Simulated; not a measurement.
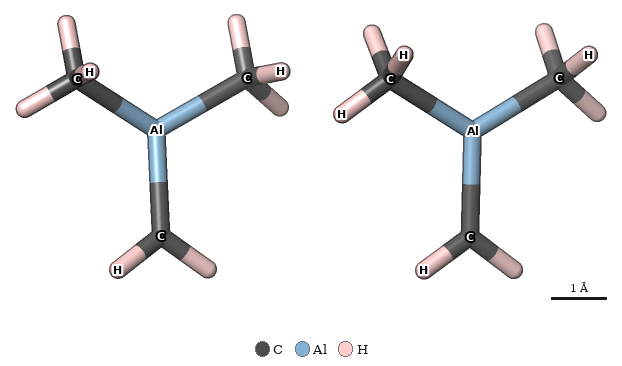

Two geometries of C3H8Al (multiplicity 2), drawn at one scale. One is the start of a relaxation, the other its converged end. The picture is a stick view, seen at a tilt.

These are results of UKS PBE0-D4/def2-TZVP, not measurements. Settings: force threshold 0.005 eV/Å; at most 200 steps.

**Which geometry has the lower energy?**

The right one is the relaxed one. It is one of the separated products of a reaction. The energy falls by 2.04 kcal/mol in 18 accepted moves (24 points after the start). Largest force component: 0.88 eV/Å at the start, 0.0045 eV/Å at the end. The line search rejected the trial steps at points 3, 9, 10, 12, 13, 23 of the run, counted from 0. The forces were under the threshold at step 6 (counted from 0), but the run went on from there. The largest move after the best rigid fit is that of an H atom, 0.32 Å. By element the largest moves are H 0.32 Å, Al 0.24 Å, C 0.10 Å. Some distances before and after: Al–C 1.949 → 1.933 Å, Al–C 1.969 → 1.956 Å. The run took about 50 s of wall time on a shared GPU.

Hardware used: one NVIDIA H100 GPU, with 5 threads of AMD EPYC 7R13. The host and GPU were shared, and the program was a development build.
